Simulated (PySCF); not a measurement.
# C2H15GaN2OSi2: geometry, NMR shifts, electronic excitations and core binding energies, part 2 of 2

PySCF 2.14.0. Atoms count from 0.

## 6. X-ray photoelectron lines: SCAN, X2C

Job settings and geometry (Å):

```
{"job": {"kind": "xps"}, "charge": 0, "multiplicity": 1}
C      2.405338    -1.837781    -0.717343
O      1.790139    -1.349985     0.438573
C      2.701302    -0.989261     1.434814
Ga    -0.046427     0.835031    -0.217177
N     -1.923774     1.478524    -0.291852
Si    -2.507988     2.982003    -0.896372
Si    -2.646569     0.130287     0.435981
N     -1.118938    -0.854495     0.515261
H      3.081201    -1.087421    -1.169713
H      2.990124    -2.755362    -0.511095
H      1.619638    -2.073195    -1.448177
H      2.134041    -0.584061     2.283664
H      3.291872    -1.860453     1.779666
H      3.403533    -0.208737     1.085403
H      0.769052     1.459837     0.974742
H      0.527456     0.501235    -1.642560
H     -3.703345     2.809486    -1.788814
H     -1.427089     3.647106    -1.691614
H     -2.923745     3.941223     0.181839
H     -3.670289    -0.623155    -0.354002
H     -3.142786     0.251731     1.843286
H     -1.039475    -1.638821    -0.130243
H     -0.789006    -1.180664     1.421947
```

With the program's defaults for keys left out, this is: delta-SCF UKS SCAN, pcX-2 on the ionised atom, pcseg-1 elsewhere, spin-free X2C.

Output:

```text
ground state, core basis on atom 0 (C), 239 functions
  cycle   1  E = -2789.61255591  |g| = 8.27e-01
  cycle   2  E = -2789.18695636  |g| = 1.55e+00
  cycle   3  E = -2789.75263608  |g| = 2.06e-01
  cycle   4  E = -2789.76190728  |g| = 9.38e-02
  cycle   5  E = -2789.76376091  |g| = 3.23e-02
  cycle   6  E = -2789.76397860  |g| = 8.68e-03
  cycle   7  E = -2789.76399508  |g| = 2.09e-03
  cycle   8  E = -2789.76399456  |g| = 1.10e-03
  cycle   9  E = -2789.76399754  |g| = 2.52e-04
  E(ground) = -2790.10047073 Eh
hole in C 1s of atom 0
  cycle   1  E = -2778.46760674  |g| = 1.50e+00
  cycle   2  E = -2770.01228524  |g| = 3.26e+00
  cycle   3  E = -2775.96345869  |g| = 1.76e+00
  cycle   4  E = -2778.80844619  |g| = 7.23e-01
  cycle   5  E = -2777.58625163  |g| = 1.11e+00
  cycle   6  E = -2778.97840359  |g| = 2.88e-01
  cycle   7  E = -2779.00951722  |g| = 1.37e-01
  cycle   8  E = -2779.01807668  |g| = 4.90e-02
  cycle   9  E = -2779.01918334  |g| = 2.28e-02
  cycle  10  E = -2779.01945354  |g| = 9.76e-03
  cycle  11  E = -2779.01949875  |g| = 3.25e-03
  cycle  12  E = -2779.01950672  |g| = 1.09e-03
  cycle  13  E = -2779.01950770  |g| = 5.21e-04
  cycle  14  E = -2779.01950704  |g| = 2.40e-04
  E(ion) = -2779.35441078 Eh   <S^2> = 0.7724   hole on atom = 1.000   binding energy = 292.415 eV
ground state, core basis on atom 1 (O), 239 functions
  cycle   1  E = -2789.79153308  |g| = 9.44e-02
  cycle   2  E = -2789.79127700  |g| = 4.62e-02
  cycle   3  E = -2789.79117382  |g| = 5.35e-02
  cycle   4  E = -2789.79168495  |g| = 5.61e-03
  cycle   5  E = -2789.79169139  |g| = 5.85e-04
  cycle   6  E = -2789.79168892  |g| = 3.10e-04
  E(ground) = -2790.12667029 Eh
hole in O 1s of atom 1
  cycle   1  E = -2769.16883652  |g| = 2.23e+00
  cycle   2  E = -2762.92095648  |g| = 3.31e+00
  cycle   3  E = -2761.90004493  |g| = 2.32e+00
  cycle   4  E = -2769.89484318  |g| = 4.32e-01
  cycle   5  E = -2769.92933720  |g| = 3.59e-01
  cycle   6  E = -2769.98313137  |g| = 1.32e-01
  cycle   7  E = -2769.99068519  |g| = 1.71e-02
  cycle   8  E = -2769.99084330  |g| = 7.52e-03
  cycle   9  E = -2769.99087058  |g| = 3.41e-03
  cycle  10  E = -2769.99087626  |g| = 1.50e-03
  cycle  11  E = -2769.99088133  |g| = 3.82e-04
  E(ion) = -2770.32604015 Eh   <S^2> = 0.7621   hole on atom = 1.000   binding energy = 538.803 eV
ground state, core basis on atom 4 (N), 239 functions
  cycle   1  E = -2789.77940028  |g| = 8.67e-02
  cycle   2  E = -2789.77839784  |g| = 8.95e-02
  cycle   3  E = -2789.77958990  |g| = 3.74e-02
  cycle   4  E = -2789.77984748  |g| = 4.78e-03
  cycle   5  E = -2789.77984773  |g| = 1.68e-03
  cycle   6  E = -2789.77985279  |g| = 2.34e-04
  E(ground) = -2790.11444060 Eh
hole in N 1s of atom 4
  cycle   1  E = -2774.24537649  |g| = 1.88e+00
  cycle   2  E = -2773.10614272  |g| = 2.31e+00
  cycle   3  E = -2774.88422358  |g| = 5.00e-01
  cycle   4  E = -2774.94482706  |g| = 3.30e-01
  cycle   5  E = -2774.98476350  |g| = 1.14e-01
  cycle   6  E = -2774.98979693  |g| = 1.46e-02
  cycle   7  E = -2774.98988271  |g| = 8.27e-03
  cycle   8  E = -2774.98991632  |g| = 2.69e-03
  cycle   9  E = -2774.98992086  |g| = 1.37e-03
  cycle  10  E = -2774.98991985  |g| = 4.25e-04
  E(ion) = -2775.32348288 Eh   <S^2> = 0.7684   hole on atom = 1.000   binding energy = 402.482 eV
ground state, core basis on atom 5 (Si), 250 functions
  cycle   1  E = -2789.86018774  |g| = 2.89e-01
  cycle   2  E = -2789.86007143  |g| = 5.49e-02
  cycle   3  E = -2789.85932167  |g| = 7.34e-02
  cycle   4  E = -2789.86041444  |g| = 1.95e-02
  cycle   5  E = -2789.86050550  |g| = 1.73e-03
  cycle   6  E = -2789.86050544  |g| = 4.61e-04
  E(ground) = -2790.15596523 Eh
hole in Si 1s of atom 5
  cycle   1  E = -2720.95053153  |g| = 4.35e+00
  cycle   2  E = -2719.01864190  |g| = 2.57e+00
  cycle   3  E = -2704.09369137  |g| = 4.16e+00
  cycle   4  E = -2721.62803287  |g| = 8.56e-01
  cycle   5  E = -2721.86081496  |g| = 5.45e-01
  cycle   6  E = -2721.98971821  |g| = 1.93e-01
  cycle   7  E = -2722.00666299  |g| = 7.95e-02
  cycle   8  E = -2722.00960016  |g| = 2.61e-02
  cycle   9  E = -2722.00983918  |g| = 1.19e-02
  cycle  10  E = -2722.00990166  |g| = 1.68e-03
  cycle  11  E = -2722.00990168  |g| = 7.45e-04
  cycle  12  E = -2722.00990199  |g| = 3.86e-04
  E(ion) = -2722.31344972 Eh   <S^2> = 0.7522   hole on atom = 1.000   binding energy = 1846.089 eV
hole in Si 2p of atom 5
  cycle   1  E = -2785.61191466  |g| = 1.24e+00
  cycle   2  E = -2783.57079270  |g| = 1.71e+00
  cycle   3  E = -2785.47795957  |g| = 9.68e-01
  cycle   4  E = -2785.89581776  |g| = 2.31e-01
  cycle   5  E = -2785.92150178  |g| = 1.96e-01
  cycle   6  E = -2785.93675761  |g| = 6.87e-02
  cycle   7  E = -2785.93878499  |g| = 2.15e-02
  cycle   8  E = -2785.93898105  |g| = 5.46e-03
  cycle   9  E = -2785.93899639  |g| = 1.13e-03
  cycle  10  E = -2785.93899508  |g| = 4.28e-04
  E(ion) = -2786.24532462 Eh   <S^2> = 0.7520   hole on atom = 1.003   binding energy = 106.414 eV
  2p3/2 = 106.218 eV   2p1/2 = 106.842 eV
ground state, core basis on atom 6 (Si), 250 functions
  cycle   1  E = -2789.86437508  |g| = 2.90e-01
  cycle   2  E = -2789.86452793  |g| = 4.79e-02
  cycle   3  E = -2789.86458177  |g| = 3.53e-02
  cycle   4  E = -2789.86479774  |g| = 1.02e-02
  cycle   5  E = -2789.86482247  |g| = 2.21e-03
  cycle   6  E = -2789.86482235  |g| = 3.98e-04
  E(ground) = -2790.16031042 Eh
hole in Si 1s of atom 6
  cycle   1  E = -2720.91963358  |g| = 4.35e+00
  cycle   2  E = -2718.99555025  |g| = 2.66e+00
  cycle   3  E = -2711.16432950  |g| = 3.27e+00
  cycle   4  E = -2721.75973582  |g| = 6.32e-01
  cycle   5  E = -2721.83296230  |g| = 5.35e-01
  cycle   6  E = -2721.95502271  |g| = 2.11e-01
  cycle   7  E = -2721.97817108  |g| = 4.33e-02
  cycle   8  E = -2721.97902994  |g| = 2.03e-02
  cycle   9  E = -2721.97917994  |g| = 1.29e-02
  cycle  10  E = -2721.97925525  |g| = 1.70e-03
  cycle  11  E = -2721.97925718  |g| = 6.17e-04
  cycle  12  E = -2721.97925986  |g| = 2.68e-04
  E(ion) = -2722.28214982 Eh   <S^2> = 0.7521   hole on atom = 1.000   binding energy = 1847.059 eV
hole in Si 2p of atom 6
  cycle   1  E = -2785.58030080  |g| = 1.24e+00
  cycle   2  E = -2783.62111876  |g| = 1.78e+00
  cycle   3  E = -2785.51216201  |g| = 9.01e-01
  cycle   4  E = -2785.87412362  |g| = 2.06e-01
  cycle   5  E = -2785.89800219  |g| = 1.64e-01
  cycle   6  E = -2785.90782550  |g| = 4.54e-02
  cycle   7  E = -2785.90853689  |g| = 2.76e-02
  cycle   8  E = -2785.90889739  |g| = 5.31e-03
  cycle   9  E = -2785.90890832  |g| = 1.89e-03
  cycle  10  E = -2785.90891340  |g| = 7.66e-04
  cycle  11  E = -2785.90890973  |g| = 2.44e-04
  E(ion) = -2786.21449586 Eh   <S^2> = 0.7518   hole on atom = 1.003   binding energy = 107.371 eV
  2p3/2 = 107.115 eV   2p1/2 = 107.741 eV
ground state, core basis on atom 7 (N), 239 functions
  cycle   1  E = -2789.77693116  |g| = 7.55e-02
  cycle   2  E = -2789.77695904  |g| = 2.04e-02
  cycle   3  E = -2789.77699865  |g| = 1.71e-02
  cycle   4  E = -2789.77708268  |g| = 4.06e-03
  cycle   5  E = -2789.77708816  |g| = 7.98e-04
  cycle   6  E = -2789.77708603  |g| = 1.01e-04
  E(ground) = -2790.11163382 Eh
hole in N 1s of atom 7
  cycle   1  E = -2774.16302308  |g| = 1.86e+00
  cycle   2  E = -2768.78912433  |g| = 3.13e+00
  cycle   3  E = -2774.53428770  |g| = 7.09e-01
  cycle   4  E = -2774.68989185  |g| = 6.00e-01
  cycle   5  E = -2774.84594425  |g| = 2.49e-01
  cycle   6  E = -2774.87542478  |g| = 3.90e-02
  cycle   7  E = -2774.87609020  |g| = 1.83e-02
  cycle   8  E = -2774.87620454  |g| = 9.03e-03
  cycle   9  E = -2774.87623562  |g| = 1.86e-03
  cycle  10  E = -2774.87623755  |g| = 6.51e-04
  cycle  11  E = -2774.87623575  |g| = 2.47e-04
  E(ion) = -2775.20936893 Eh   <S^2> = 0.7651   hole on atom = 1.000   binding energy = 405.511 eV
```

Wall time 3.1 min (1 thread, shared host).

Binding energies by hole, beside the orbital energy of the ground state; the difference holds orbital relaxation and, for a density functional, its self-interaction error:

```csv
hole,stands for,ΔSCF (eV; 2p as the shell's mean),−ε (eV),⟨S²⟩
C1s on C0,"C0, C2",292.42,275.0,0.772
O1s on O1,O1,538.80,517.2,0.762
N1s on N4,N4,402.48,384.6,0.768
Si1s on Si5,Si5,1846.09,1792.9,0.752
Si2p on Si5,Si5,106.43,95.7,0.752
Si1s on Si6,Si6,1847.06,1793.9,0.752
Si2p on Si6,Si6,107.32,96.6,0.752
N1s on N7,N7,405.51,386.7,0.765
```

Each hole run stands for the others of its class of like atoms.

With the spin-orbit splitting: Si5 2p3/2 106.22, 2p1/2 106.84 eV; Si6 2p3/2 107.12, 2p1/2 107.74 eV. The table gives each 2p level as the mean over the whole 2p shell (two parts 2p3/2, one part 2p1/2), which differs a little from the single hole in the log.

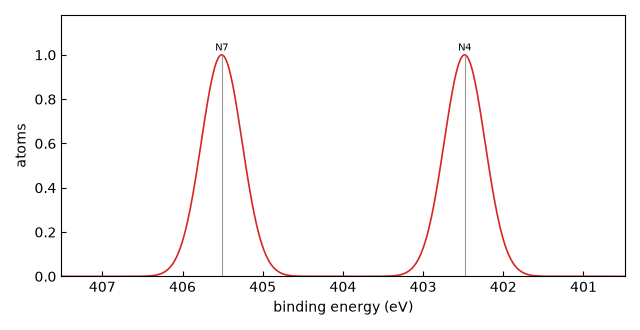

The N1s photoelectron lines, weighted by the number of atoms. Lines are broadened to a width of 0.60 eV (Gaussian).

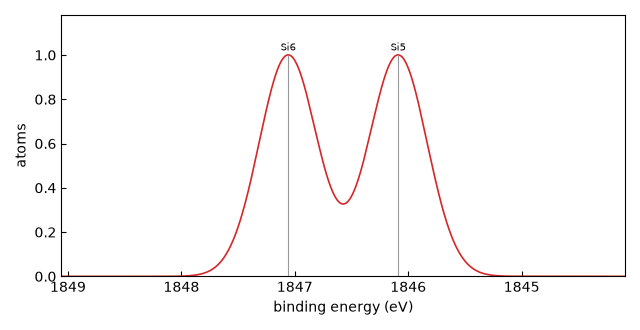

The Si1s photoelectron lines, weighted by the number of atoms. Lines are broadened to a width of 0.60 eV (Gaussian).

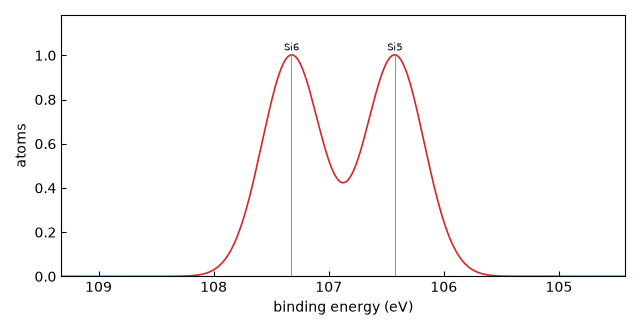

The Si2p photoelectron lines, weighted by the number of atoms. Lines are broadened to a width of 0.60 eV (Gaussian).

## 7. Side by side: NMR shifts

Shifts (ppm) of some atoms, chosen among heavy atoms and hydrogens apart, with basis size and wall time:

```csv
run,C0,H20,H19,O1,Ga3,N7,N4,functions,time
PBE0/pcSseg-1,60.9,5.44,5.43,1.6,219,39.2,31.5,249,71 s
HF/pcSseg-1,54.8,4.66,4.68,-25.3,152,27.8,8.7,249,37 s
```

## 8. Results

What follows sums up all 2 parts.

| quantity | value |
| --- | --- |
| point group | C1 |
| rotational constants (main isotopes) | 1.99, 0.49, 0.43 GHz |
| ¹³C shifts against TMS (PBE0/pcSseg-1) | 60.9, 60.8 ppm |
| ¹H shifts against TMS (PBE0/pcSseg-1) | 5.44, 5.43, 4.78, 4.74, 4.73, 4.72, 4.54, 3.59, 3.52, 2.99, 2.98, 2.97, 2.96, 1.89 ppm and more |
| ¹⁷O shifts against H2O (PBE0/pcSseg-1) | 1.6 ppm |
| ⁷¹Ga shifts against GaH4- (PBE0/pcSseg-1) | 219 ppm |
| ¹⁵N shifts against NH3 (PBE0/pcSseg-1) | 39.2, 31.5 ppm |
| ²⁹Si shifts against TMS (PBE0/pcSseg-1) | -26.8, -64.0 ppm |
| lowest singlet (B3LYP/def2-SVPD) | 4.84 eV (256 nm), f = 0.006 |
| brightest single state of those computed | state 8, 6.49 eV, f = 0.038 |
| lowest triplet | 4.72 eV |
| vertical ionisation energy (ΔSCF) | 8.22 eV |
| N1s binding energies, SCAN/pcX-2 | N7 405.51, N4 402.48 eV |
| Si1s binding energies, SCAN/pcX-2 | Si6 1847.06, Si5 1846.09 eV |
| Si2p binding energies, SCAN/pcX-2 | Si6 107.32, Si5 106.43 eV |
| C1s binding energies, SCAN/pcX-2 | C0 292.42 eV |
| O1s binding energies, SCAN/pcX-2 | O1 538.80 eV |
| range of the shift of Ga3 | 152 to 219 ppm |

In words: Over 22 steps the energy fell by 0.312 eV; of the close pairs, O1–Ga3 changed most, 2.329 to 2.929 Å. The structure rearranged or came apart on optimisation; the results belong to the end geometry, not to the formula as drawn. Shifts at one fixed geometry are not the observed spectrum, which averages over the motion. At PBE0/pcSseg-1: Shielding is most anisotropic at Ga3 (span 292 ppm, paramagnetic term -1152 ppm). The first singlet state (HOMO→LUMO 0.96) lies at 4.84 eV and is weak; of the 10 states computed, the strongest absorption comes from state 8 at 6.49 eV. The lowest triplet lies 0.12 eV below the lowest singlet (triplets in Tamm-Dancoff, singlets in full TDDFT). ΔSCF puts the ionisation energy at 8.22 eV, 1.83 eV above −ε(HOMO). N7 binds its N1s electron 3.03 eV more tightly than N4. The Si1s levels kept as sound span 0.97 eV, from Si5 up to Si6. Si6 binds its Si2p electron 0.90 eV more tightly than Si5. In ppm, Ga3 moves most: its shift spreads over 67 ppm, from 152 (HF/pcSseg-1) to 219 (PBE0/pcSseg-1). Spin-orbit coupling is left out, which matters for shieldings and couplings at and beside the heavy atoms.
